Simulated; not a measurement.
**RbLiPdC2 (built on the sites of a database entry of Rb2PdC2): a soft mode frozen in**

Aim: this structure of RbLiPdC2 (built on the sites of a database entry of Rb2PdC2) is to be tested for unstable modes, and one is followed downhill.

Calculated with an electronic-structure code; DFT RPBE, scalar-relativistic, plane waves, PAW.

The structure was built from a prototype and need not be the compound's stable phase.

## (1) Set-up

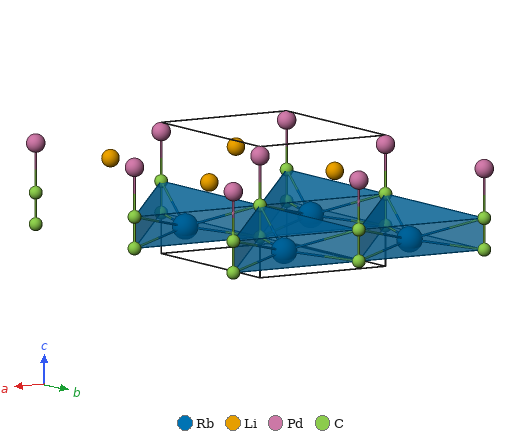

Start, viewed from a free direction; rubidium blue, lithium orange, palladium pink, carbon green. 2×2×1 cells are drawn. Some periodic images of atoms are drawn too.

As a file:

```cif
data_structure
_symmetry_space_group_name_H-M 'P3m1'
_symmetry_Int_Tables_number 156
_cell_length_a 5.1190
_cell_length_b 5.1190
_cell_length_c 5.2841
_cell_angle_alpha 90.000
_cell_angle_beta 90.000
_cell_angle_gamma 120.000
_cell_volume 119.92
loop_
_atom_site_label
_atom_site_type_symbol
_atom_site_symmetry_multiplicity
_atom_site_Wyckoff_symbol
_atom_site_fract_x
_atom_site_fract_y
_atom_site_fract_z
_atom_site_occupancy
Rb1 Rb 1 b 0.33333 0.66667 0.35908 1
Li1 Li 1 c 0.66667 0.33333 0.84745 1
Pd1 Pd 1 a 0.00000 0.00000 0.92971 1
C1 C 1 a 0.00000 0.00000 0.31158 1
C2 C 1 a 0.00000 0.00000 0.55217 1
```

## (2) Phonons on a q mesh

The cell comes from relaxations at this level that are not shown. Stability and thermal properties need the whole zone. Linear response on a 3×3×2 q mesh gives force constants as far as a supercell of that size would, and the tensors from the zone-centre run are typed in so that the long-range dipole term is interpolated apart.

Input file input.yaml:

```yaml
crystal:
  lattice:
    - [5.1190258016, -3.0861e-06, 0.0]
    - [-2.5595102282, 4.4332079299, 0.0]
    - [0.0, 0.0, 5.2840897053]
  atoms:
    - { symbol: Rb, position: [0.3333333333, 0.6666666667, 0.3590777964] }
    - { symbol: Li, position: [0.6666666667, 0.3333333333, 0.8474530493] }
    - { symbol: Pd, position: [0.0, 0.0, -0.0702866388] }
    - { symbol: C, position: [0.0, 0.0, 0.311581815] }
    - { symbol: C, position: [0.0, 0.0, 0.5521739781] }
kpoints:
  mp_grid: { grid: [6, 6, 4] }
hamiltonian:
  xc: rpbe
scf:
  occupations: { method: fixed }
output:
  eigenvalues: true
phonons:
  method: dfpt
  qmesh: [3, 3, 2]
  temperatures: { t_max: 1000, t_step: 50 }
  qpath:
    path:
      - [[0.0, 0.0, 0.0], [0.5, 0.0, 0.0], [0.33333333, 0.33333333, 0.0], [0.0, 0.0, 0.0], [0.0, 0.0, 0.5], [0.5, 0.0, 0.5], [0.33333333, 0.33333333, 0.5], [0.0, 0.0, 0.5]]
      - [[0.5, 0.0, 0.5], [0.5, 0.0, 0.0]]
      - [[0.33333333, 0.33333333, 0.5], [0.33333333, 0.33333333, 0.0]]
    npoints: 10
  non_analytic_term:
    high_frequency_dielectric_tensor: [[4.0094, 0.0, 0.0], [0.0, 4.0094, 0.0], [0.0, 0.0, 11.3449]]
    born_effective_charges:
      - { species: Rb, tensor: [[1.2302, 0.0, 0.0], [0.0, 1.2302, 0.0], [0.0, 0.0, 1.1252]] }
      - { species: Li, tensor: [[1.3978, 0.0, 0.0], [0.0, 1.3978, 0.0], [0.0, 0.0, 1.0397]] }
      - { species: Pd, tensor: [[-1.3063, 0.0, 0.0], [0.0, -1.3063, 0.0], [0.0, 0.0, -2.0137]] }
      - { species: C, tensor: [[-0.6561, 0.0, 0.0], [0.0, -0.6561, 0.0], [0.0, 0.0, 0.5158]] }
      - { species: C, tensor: [[-0.6655, 0.0, 0.0], [0.0, -0.6655, 0.0], [0.0, 0.0, -0.6669]] }
    source: "zone-centre run at this cell"
```

Launch:

```bash
$ dft run input.yaml --threads 8 --pin off --max-ram 14336MiB --backend cpu --events-out ev --progress --plain --runs-dir out
```

Numbers of over 12 decimals in the logs are rounded to 6 here.

The log of the run:

```text
Warning: phonons: the dynamical matrix that this run interpolates holds no multipole term above the dipole-dipole one, and a site of this crystal is no centre of inversion, so its interpolated transverse optical and acoustic branches and sound speeds can stay off near Gamma, and the density of states and the thermodynamics with them. What a run solves at a wave vector of phonons.qpoints, Gamma apart, where the deck admits one, is free of this, and under fd what a larger phonons.supercell samples
Engine: dft, x86_64-unknown-linux-gnu
Pseudopotentials: kind: paw
Pseudopotential: Rb, paw, valence charge 9, recommended cutoff 420 eV (normal), Rb.paw
Pseudopotential: Li, paw, valence charge 3, recommended cutoff 420 eV (normal), Li.paw
Pseudopotential: Pd, paw, valence charge 18, recommended cutoff 420 eV (normal), Pd.paw
Pseudopotential: C, paw, valence charge 4, recommended cutoff 420 eV (normal), C.paw
Functional definition: RPBE
  parameter kappa = 0.804
  parameter beta = 0.066725
  exchange = rpbe_x(kappa = kappa, mu = beta*pi^2/3)
  correlation = pbe_c(beta = beta)
Crystal: 5 atoms, lattice volume = 119.916 Å³
Basis set: ecut = 420 eV, 2375 PW (Γ), exchange–correlation on 72×72×72 points (8 copies of the dense FFT grid, shifted against one another)
Bands: 24, of which v1, the nominal top of the filled ones, is band 19 counted from 1 (18 counted from 0)
Symmetry: 6 space group operations
k-points: 24 of 144 (time reversal used)
Non-local potential: Rb, projectors of the file, l = 0: 3, l = 1: 2, l = 2: 2
Non-local potential: Li, projectors of the file, l = 0: 3, l = 1: 2, l = 2: 1
Non-local potential: Pd, projectors of the file, l = 0: 2, l = 1: 2, l = 2: 2, l = 3: 1
Non-local potential: C, projectors of the file, l = 0: 2, l = 1: 2, l = 2: 1
PAW form: soft (Blöchl's): semilocal exchange-correlation on the pseudo side does not see the compensation charge
PAW frozen core: Rb, regenerated for the run's functional, and the local potential with it (the file was generated under x = pbe(κ = 0.804, μ = 0.219515), c = pbe(β = 0.066725))
PAW frozen core: Pd, regenerated for the run's functional, and the local potential with it (the file was generated under x = pbe(κ = 0.804, μ = 0.219515), c = pbe(β = 0.066725))
PAW frozen core: C, regenerated for the run's functional, and the local potential with it (the file was generated under x = pbe(κ = 0.804, μ = 0.219515), c = pbe(β = 0.066725))
PAW one-centre angular grid: Rb, 110 points (default); XC on 64 Gauss nodes
PAW one-centre angular grid: Li, 110 points (default); XC on 64 Gauss nodes
PAW one-centre angular grid: Pd, 590 points (default); XC on 64 Gauss nodes
PAW one-centre angular grid: C, 110 points (default); XC on 64 Gauss nodes
Initial density: superposition of atomic densities (neutral atoms: chi_scale 0, normalization atom), corrected by the library's trained network
Initial wavefunctions: pseudopotential atomic-orbital guess
Functional: x = rpbe, c = pbe(β = 0.066725)
SCF iter   1: F=—  HF=-10964.041205 eV  |F-HF|=—  |Δ(HF+E_count)|=         —  Δρ=4.98e-3  dr2=5.01e-2  ethr=1.77e-3  ⟨swp⟩=5.0  Hψ=2343  notcnv=0  defer=67
preconditioner: auto → Resta (q_TF=auto, 2.253 Å⁻¹)  ε∞=4.7  [insulator: Δε(μ)=1.053 eV  Ē_g=8.984 eV  n_scr=20 (ndim 8)  ℏωp=17.3 eV  f_vac=0.133  ε∞_Penn≈4.7]
SCF iter   2: F=—  HF=-10964.036156 eV  |F-HF|=—  |Δ(HF+E_count)|=   5.05e-3  Δρ=2.98e-3  dr2=1.20e-2  ethr=1.32e-4  ⟨swp⟩=2.0  Hψ=933  notcnv=0  defer=71
SCF iter   3: F=—  HF=-10964.034991 eV  |F-HF|=—  |Δ(HF+E_count)|=   1.16e-3  Δρ=1.22e-3  dr2=3.20e-3  ethr=3.16e-5  ⟨swp⟩=2.0  Hψ=812  notcnv=0  defer=71
SCF iter   4: F=—  HF=-10964.035115 eV  |F-HF|=—  |Δ(HF+E_count)|=   1.23e-4  Δρ=5.13e-4  dr2=8.52e-4  ethr=8.43e-6  ⟨swp⟩=2.0  Hψ=634  notcnv=0  defer=71
SCF iter   5: F=—  HF=-10964.035224 eV  |F-HF|=—  |Δ(HF+E_count)|=   1.10e-4  Δρ=1.81e-4  dr2=9.28e-5  ethr=2.24e-6  ⟨swp⟩=2.0  Hψ=807  notcnv=0  defer=71
SCF iter   6: F=—  HF=-10964.035291 eV  |F-HF|=—  |Δ(HF+E_count)|=   6.70e-5  Δρ=1.01e-4  dr2=2.01e-5  ethr=2.44e-7  ⟨swp⟩=2.0  Hψ=895  notcnv=0  defer=69
SCF iter   7: F=—  HF=-10964.035313 eV  |F-HF|=—  |Δ(HF+E_count)|=   2.17e-5  Δρ=3.08e-5  dr2=1.79e-6  ethr=5.29e-8  ⟨swp⟩=2.0  Hψ=880  notcnv=0  defer=55
SCF iter   8: F=—  HF=-10964.035324 eV  |F-HF|=—  |Δ(HF+E_count)|=   1.07e-5  Δρ=7.88e-6  dr2=1.11e-7  ethr=4.71e-9  ⟨swp⟩=2.0  Hψ=848  notcnv=0  defer=24
SCF iter   9: F=—  HF=-10964.035324 eV  |F-HF|=—  |Δ(HF+E_count)|=   4.90e-7  Δρ=2.19e-6  dr2=9.55e-9  ethr=2.93e-10  ⟨swp⟩=2.0  Hψ=865  notcnv=0  defer=33
SCF iter  10: F=—  HF=-10964.035324 eV  |F-HF|=—  |Δ(HF+E_count)|=   5.00e-8  Δρ=6.17e-7  dr2=7.29e-10  ethr=2.51e-11  ⟨swp⟩=2.0  Hψ=898  notcnv=0  defer=42
SCF iter  11: F=—  HF=-10964.035324 eV  |F-HF|=—  |Δ(HF+E_count)|=   4.03e-9  Δρ=3.59e-7  dr2=2.52e-10  ethr=1.92e-12  ⟨swp⟩=2.0  Hψ=912  notcnv=0  defer=43
SCF iter  12: F=—  HF=-10964.035324 eV  |F-HF|=—  |Δ(HF+E_count)|=  3.47e-10  Δρ=1.82e-7  dr2=5.21e-11  ethr=1.00e-12  ⟨swp⟩=2.0  Hψ=782  notcnv=0  defer=43
SCF iter  13: F=-10964.035324 eV  HF=-10964.035324 eV  |F-HF|=3.64e-12  |Δ(HF+E_count)|=  5.64e-11  Δρ=5.51e-8  dr2=6.11e-12  ethr=1.00e-12  ⟨swp⟩=11.7  Hψ=3919  notcnv=0
SCF 1 converged in 13 iterations: F = -10964.035324 eV  dr2 = 6.11e-12
  greatest PAW one-centre occupation: 1.000 electrons in one spin orbital (limit 2), on the Li atom at site 1 (counted from 0), in its partial waves of l = 0
NSCF: frozen V_eff on 24 k-points
NSCF: frozen V_eff on 76 k-points
DFPT response loops at q = (0, 0, 0) (fractional): preconditioner auto → Resta (q_TF=auto, 2.253 Å⁻¹)  ε∞=8.0 (no band partly filled); β = 1.00, the filter's whole step (`scf.mixing.beta` (0.50) is not read by the response loops at its default; to damp them type it under 1.00, their step now; it binds the ground state too); Broyden in place of MSR1
NSCF: frozen V_eff on 152 k-points
DFPT response loops at q = (0, 0, -0.5) (fractional): mixed as the last ones told, above
NSCF: frozen V_eff on 288 k-points
DFPT response loops at q = (0, 0.333333, 0) (fractional): mixed as the last ones told, above
NSCF: frozen V_eff on 288 k-points
DFPT response loops at q = (0, 0.333333, -0.5) (fractional): mixed as the last ones told, above
NSCF: frozen V_eff on 288 k-points
DFPT response loops at q = (0.333333, 0.333333, 0) (fractional): mixed as the last ones told, above
NSCF: frozen V_eff on 288 k-points
DFPT response loops at q = (0.333333, 0.333333, -0.5) (fractional): mixed as the last ones told, above
SCF converged after 13 iterations
Free energy (F): -10964.035324 eV
Harris-Foulkes:  -10964.035324 eV  (|F-HF|=3.64e-12)
Internal energy: -10964.035324 eV  (E = F + TS)
E sigma→0 (E₀):  -10964.035324 eV
Fermi energy:    4.143292 eV
--- Per-component energies (eV) ---
  E_band       = -581.553637
  E_kinetic    = 901.616314
  E_local      = -4713.271234  (includes V_loc(G=0)·N_el)
  E_nonlocal   = 408.038092
  E_hartree    = 1845.418407
  E_xc         = -405.620610
  E_vxc        = -478.939918  (∫ρ·V_xc dr)
  E_paw        = -6603.361128  (= ΣΔE_a)
  E_vpaw       = -389.834022  (= ΣTr[D̂ρ^β])
  E_aug_tail   = 0.000198  (compensation charges beyond the density's cutoff)
  E_ewald      = -2396.650798
  E_core_change = -0.204565  (= ΣΔE_core)
  E_smearing   = -0.000000  (= −TS)
  E_closure    = 0.000000  (closes the sum)
  Σ components = -10964.035324   (vs F -10964.035324, Δ=0.00e0)
--- Band table (eV; the first three rows and the last of 24) ---
  k-point 0: bands = [... 15 lower, 2.1457, 2.2536, 2.7131, 2.7131, 8.2892, 9.1167, 9.4332, 9.4332, ... 1 higher]
  k-point 1: bands = [... 15 lower, 2.6826, 2.6826, 3.2380, 3.2380, 7.8104, 8.1159, 8.1159, 8.5787, ... 1 higher]
  k-point 2: bands = [... 15 lower, 2.6779, 2.6779, 4.0623, 4.0623, 7.0586, 7.0586, 7.4278, 8.1377, ... 1 higher]
  k-point 23: bands = [... 15 lower, 2.8212, 3.0374, 4.0348, 4.1143, 5.2232, 5.7159, 7.8563, 9.3780, ... 1 higher]
--- Phonons (Γ-DFPT): 10 representative perturbations + reference (Σ response iterations 38) ---
  ASR residual: 9.733e-5 → 0.000e0 eV/Å²; symmetrization residual: 1.813e-6 eV/Å²
  ASR residual per site (eV/Å²): 3.43e-5 3.87e-5 9.73e-5 3.17e-5 5.91e-5
  Γ frequencies (cm⁻¹): 0.00 0.00 0.00 23.35 83.88 83.88 110.87 110.87 144.28 307.65 307.65 366.26 366.26 509.15 1818.02
--- Phonons (arbitrary-q DFPT): 6 irreducible q on the 3×3×2 mesh ---
  q = [0.0000, 0.0000, 0.0000] (star 1, of the zone-centre solve; hermiticity 4.63e-8, symmetrization 5.62e-9): -0.00 0.00 0.00 23.35 83.88 83.88 110.87 110.87 144.28 307.65 307.65 366.26 366.26 509.15 1818.02
  q = [0.0000, 0.0000, -0.5000] (star 1, 10 solved perturbations in 500 linear systems a pass and spin channel, the states on 76 of 144 k-point pairs; hermiticity 3.97e-5, symmetrization 1.55e-5): 29.02 29.02 57.74 63.01 63.01 87.21 87.21 170.45 208.87 208.87 222.94 464.75 464.75 565.66 1794.24
  q = [0.0000, 0.3333, 0.0000] (star 6, 15 solved perturbations in 1860 linear systems a pass and spin channel, the states on 144 of 144 k-point pairs; hermiticity 3.92e-8, symmetrization 9.67e-9): -67.11 11.29 31.49 70.75 79.68 102.40 108.23 134.93 186.70 307.39 314.71 365.98 367.37 508.09 1817.67
  q = [0.0000, 0.3333, -0.5000] (star 6, 15 solved perturbations in 1860 linear systems a pass and spin channel, the states on 144 of 144 k-point pairs; hermiticity 5.62e-8, symmetrization 2.77e-8): -46.21 -24.33 43.41 59.54 76.42 83.21 123.16 138.20 208.90 216.84 233.49 464.01 464.53 565.57 1788.69
  q = [0.3333, 0.3333, 0.0000] (star 2, 10 solved perturbations in 890 linear systems a pass and spin channel, the states on 144 of 144 k-point pairs; hermiticity 5.09e-8, symmetrization 6.48e-9): -77.96 10.14 42.17 48.83 89.26 99.22 108.82 129.45 178.48 310.65 310.81 365.70 367.10 507.53 1817.47
  q = [0.3333, 0.3333, -0.5000] (star 2, 10 solved perturbations in 890 linear systems a pass and spin channel, the states on 144 of 144 k-point pairs; hermiticity 2.30e-5, symmetrization 4.88e-6): -88.50 -79.90 64.14 77.49 86.68 105.22 119.82 157.32 204.71 217.53 225.83 463.86 464.22 565.57 1786.43
  sum rule: each row above includes the acoustic sum rule's correction from the zone centre's row sums; it moved no ω² by more than (1.23 cm⁻¹)²
  mesh force constants: q→R imaginary residual 1.61e-16; ASR residual 9.733e-5 → 0.000e0 eV/Å²; symmetrization residual 4.263e-14 eV/Å²
  interpolated dispersion: 94 rows × 15 modes
  density of states and harmonic sums: on the 15×15×12 q-mesh, interpolated from the force constants of a 3×3×2 supercell (with the dipole–dipole term of supplied tensors)
  largest difference from the sums on the solved wave vectors: F 7.48e-2 eV, S 8.23e-5 and C_V 2.28e-5 eV/K
  zero-point energy: 0.276161 eV/cell   skipped modes (ω ≤ 0): 445, of them read as no rigid motion or as one in doubt: 442 (1.586e0 modes/cell left out, lowest -89.76 cm⁻¹)   left out of the sums: 1.06e-1 of the cell's modes: C_V's classical limit lies that fraction below 3 k_B per atom; for a crystal, a wire or a layer, F and S can be off by more, and a phonons.interpolated_qmesh denser along its periods is the remedy for the sampling
```

Elapsed: 2.8 min, on 8 threads of Intel Xeon Platinum 8488C (Sapphire Rapids), shared host; peak memory 1.4 GiB.

A gap read on the k-mesh alone can miss the band edges.

Numbers from this step:

```yaml
gap_on_the_k_mesh: 0.9325 eV
volume_per_atom: 23.98 Å³
sum_rule_residual_before_enforcement: 9.73e-5 eV/Å²
lowest_frequency_on_the_path: -89.78 cm⁻¹
point_group: 3m
highest_frequency_on_the_path_or_at_a_solved_wavevector: 1819 cm⁻¹
highest_optical_mode_at_the_zone_centre_no_lo_to_term: 1818 cm⁻¹
lowest_optical_zone_centre_mode: 23.35 cm⁻¹
lowest_mode_on_the_q_mesh_acoustic_modes_at_gamma_apart: -88.5 cm⁻¹
```

Frequencies (cm⁻¹) solved at each irreducible wavevector; negative means imaginary. Frequencies by wavevector, by row:

```tsv
q in reciprocal lattice units	star	mode 1	mode 2	mode 3	mode 4	mode 13	mode 14	mode 15
0 0 0	1	0	0	0	23.4	366.3	509.1	1818
0 0 -0.5	1	29	29	57.7	63	464.8	565.7	1794
0 0.3333 0	6	-67.1	11.3	31.5	70.8	367.4	508.1	1818
0 0.3333 -0.5	6	-46.2	-24.3	43.4	59.5	464.5	565.6	1789
0.3333 0.3333 0	2	-78	10.1	42.2	48.8	367.1	507.5	1818
0.3333 0.3333 -0.5	2	-88.5	-79.9	64.1	77.5	464.2	565.6	1786
```

Interpolated from a 3×3×2 q mesh, with the LO-TO term (at Γ the limit along the path; where Γ stands inside the path, tables give the limit on arrival). The phonon branches at the labelled points (cm⁻¹):

```tsv
point	branch 1	branch 2	branch 3	branch 4	branch 12	branch 13	branch 14	branch 15
Γ	0	0	0	23	366	368	509	1818
M	-78	11	36	78	366	367	508	1818
K	-78	10	42	49	366	367	508	1818
Γ	0	0	0	23	366	368	509	1818
A	29	29	58	63	465	465	566	1794
L	-64	-28	39	47	464	464	566	1787
H	-88	-80	64	78	464	464	566	1786
A	29	29	58	63	465	465	566	1794
jump to L	-64	-28	39	47	464	464	566	1787
M	-78	11	36	78	366	367	508	1818
jump to H	-88	-80	64	78	464	464	566	1786
K	-78	10	42	49	366	367	508	1818
```

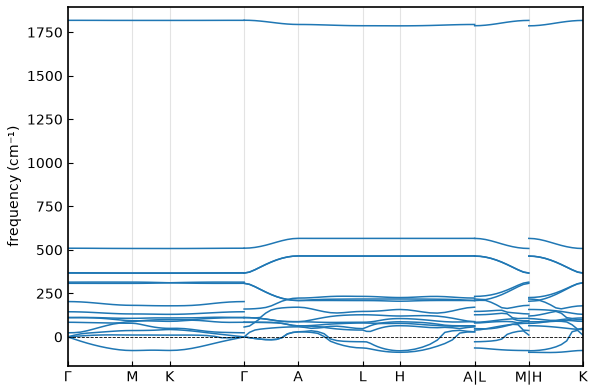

Phonon branches along the path.

Symmetry leaves 6 wavevectors to solve. The lowest mode among them, the acoustic zeros apart, lies at q = (0.333, 0.333, -0.5) and is imaginary, 88.5i cm⁻¹, so the energy falls along it.

## (3) The mode frozen in, largest atomic shift 0 Å

The mode followed lies at q = (0, 0.333, 0) with frequency 67.1i cm⁻¹, one of the unstable modes though not the softest. At small amplitude the distorted cell has space group no. 1 by a symmetry search on the positions. The undistorted cell that holds it gives the zero of energy on the same k mesh.

System of this step: RbLiPdC2 (built on the sites of a database entry of Rb2PdC2). It takes space group P3m1 (No. 156, trigonal). Conventional cell: a = 5.119 Å, b = 5.119 Å, c = 5.284 Å, α = 90.00°, β = 90.00°, γ = 120.00°. Nearest to Rb lie 6 C at 2.97 to 3.13 Å. Li has 3 Pd at 2.99 Å nearest. Pd has 2 C at 1.99 to 2.02 Å and 3 Li at 2.99 Å nearest. Nearest to C lie 1 C at 1.27 Å and 1 Pd at 2.02 Å and 3 Rb at 2.97 Å. Nearest to C lie 1 C at 1.27 Å and 1 Pd at 1.99 Å and 3 Rb at 3.13 Å. Farther neighbours are not listed.

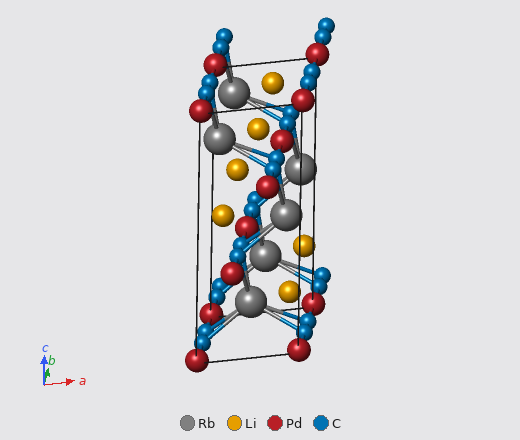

The cell of this step (rubidium grey, lithium orange, palladium red, carbon blue). 1×2×1 cells are drawn. Some periodic images of atoms are drawn too.

Input file input.yaml:

```yaml
crystal:
  lattice:
    - [-5.1190258016, 3.0861e-06, 0.0]
    - [0.0, 0.0, -5.2840897053]
    - [-2.5595209187, -13.2996176175, 0.0]
  atoms:
    - { symbol: Rb, position: [0.7777777778, 0.6409222036, 0.4444444444] }
    - { symbol: Rb, position: [0.4444444444, 0.6409222036, 0.1111111111] }
    - { symbol: Rb, position: [0.1111111111, 0.6409222036, 0.7777777778] }
    - { symbol: Li, position: [0.2222222222, 0.1525469507, 0.5555555556] }
    - { symbol: Li, position: [0.8888888889, 0.1525469507, 0.2222222222] }
    - { symbol: Li, position: [0.5555555556, 0.1525469507, 0.8888888889] }
    - { symbol: Pd, position: [0.3333333333, 0.0702866388, 0.3333333333] }
    - { symbol: Pd, position: [0.0, 0.0702866388, 0.0] }
    - { symbol: Pd, position: [0.6666666667, 0.0702866388, 0.6666666667] }
    - { symbol: C, position: [0.3333333333, 0.688418185, 0.3333333333] }
    - { symbol: C, position: [0.0, 0.688418185, 0.0] }
    - { symbol: C, position: [0.6666666667, 0.688418185, 0.6666666667] }
    - { symbol: C, position: [0.3333333333, 0.4478260219, 0.3333333333] }
    - { symbol: C, position: [0.0, 0.4478260219, 0.0] }
    - { symbol: C, position: [0.6666666667, 0.4478260219, 0.6666666667] }
kpoints:
  mp_grid: { grid: [6, 4, 6] }
hamiltonian:
  xc: rpbe
scf:
  occupations: { method: gaussian, width: 0.02 }
output:
  forces: true
  stress: true
  eigenvalues: true
```

The log of the run:

```text
[...]
Crystal: 15 atoms, lattice volume = 359.747 Å³
Basis set: ecut = 420 eV, 7053 PW (Γ), exchange–correlation on 72×72×192 points (8 copies of the dense FFT grid, shifted against one another)
Bands: 72, of which v1, the nominal top of the filled ones, is band 57 counted from 1 (56 counted from 0)
Symmetry: 6 space group operations
[...]
k-point 0: bands = [... 53 lower, 2.8171, 2.8171, 3.0513, 3.0513, 6.5213, 6.5213, 8.2895, 8.4208, ... 5 higher]
  k-point 1: bands = [... 53 lower, 2.7935, 2.8368, 2.9062, 3.1859, 6.2205, 6.8908, 8.2309, 8.2945, ... 5 higher]
  k-point 2: bands = [... 53 lower, 2.7690, 2.7838, 2.8499, 3.2839, 6.0203, 7.2966, 8.0318, 8.2162, ... 5 higher]
  k-point 46: bands = [... 53 lower, 4.0252, 4.1239, 4.1351, 4.1410, 5.0969, 5.1538, 5.2830, 5.9551, ... 5 higher]
[key lines of the parts left out:]
SCF converged after 9 iterations
Free energy (F): -32892.105955 eV
Fermi energy:    4.609557 eV
P = ⅓ Tr σ = 0.0001 GPa (0.001 kbar)
```

Run time: 8.7 s. Hardware: 8 threads; peak memory 1.7 GiB; 67 s of CPU time.

Numbers from this step:

```
pressure                         : 8.30e-5 GPa
energy from the undistorted cell : 0 meV/atom
```

At this level the gap is 0.93 eV on the k-mesh of the self-consistent run, which can miss the band edges.

[end of part 1 of 4]

[Logs are printed without paths, hosts, clocks, repeated set-up lines and the standing remarks that a program may print on its own settings, such as how far it seeks lower states.]

[Hosts, paths, dates, database ids (printed as entryN), source tags and the programs' standing remarks are cut or masked in the printed files.]
